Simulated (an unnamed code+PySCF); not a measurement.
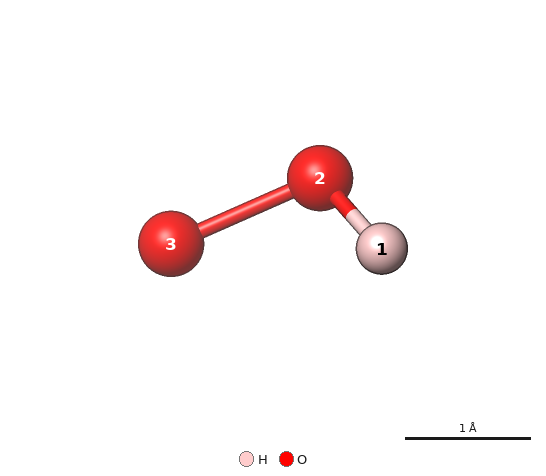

The picture comes from a calculation with the unnamed code+PySCF.

Orthographic view. Atoms fade into the background with distance from the viewer. State: neutral, doublet. Geometry: a fixed input geometry, not necessarily a minimum.

Give the geometry as a Z-matrix, atoms in numerical order, with these reference atoms: 2 to 1; 3 to 2, 1.

```
H  
O    1   0.954
O    2   1.304   1   105.6
```
